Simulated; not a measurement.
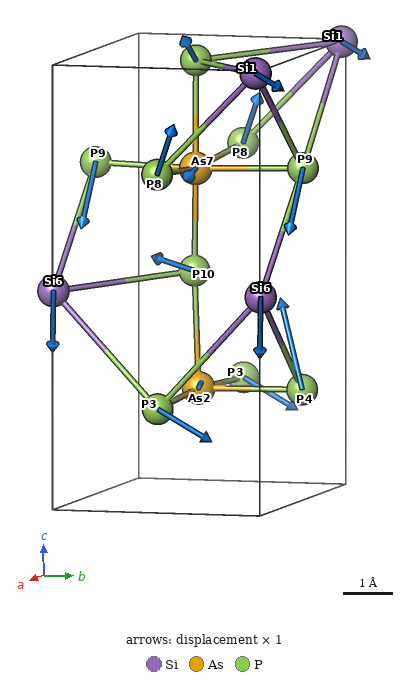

A relaxation of solid SiAsP3 (built on the KZnF3-221 type type). The starting structure is drawn; blue arrows show the displacements (the part carried along by the change of the cell is left out), at their true length.

Style: ball-and-stick. Shown: the cell of the calculation, slightly off an axis.

Case: shaken.

Method: DFT, PBEsol, plane waves, PAW. (plane-wave cutoff 420 eV; k-point mesh 4 × 4 × 2; occupations fermi dirac; smearing width 0.05 eV; no spin polarisation; cell and atoms relaxed; force threshold 0.01 eV/Å; at most 120 steps)

> Describe the change and its energy.

After 42 accepted moves (45 points after the start) the energy has fallen by 884 meV per atom. Largest force component: 1.9 eV/Å at the start, 0.0098 eV/Å at the end. The pressure goes from 0.27 to 0.00 GPa. The line search rejected the trial step at point 29 of the run, counted from 0. At 2 points the geometry stayed and the basis and grid were re-selected for the new cell (energy shift of 0.9 meV per atom at most each time). A P atom moves most relative to the cell: 2.03 Å along [−1 −1 1]. Largest moves by element: P 2.03 Å, Si 1.53 Å, As 0.99 Å. Cell: a 4.652 → 4.285 Å (−7.9 %), b 4.602 → 4.393 Å (−4.5 %), c 9.310 → 10.112 Å (+8.6 %), α 88.4° → 79.4°, β 90.0° → 84.7°, γ 91.2° → 99.7°. Volume −8.2 %. Some distances before and after: P–P 5.428 → 2.264 Å, P–Si 3.239 → 5.456 Å, P–Si 3.322 → 5.004 Å, As–Si 3.994 → 2.426 Å. Near contacts open, among them: As–P (2.26 → 3.17 Å), As–P (2.32 → 3.15 Å), As–P (2.35 → 3.09 Å). Bond angles that change, for instance: P–As–P 176.5° → 126.1°, As–P–As 176.5° → 126.1°, P–As–P 92.9° → 126.5°. The space group stays P1 (No. 1).

Cost: the PBEsol relaxation behind this (10 atoms in its input) took 6.1 min of wall time on 2 threads of Arm Neoverse V1, with a peak memory of 0.48 GiB. The command was `dft run input.yaml --threads 2 --pin off --max-ram 2211MiB --backend cpu --events-out ev --progress --plain --runs-dir out`. The host was shared with other jobs. The program was a development build.
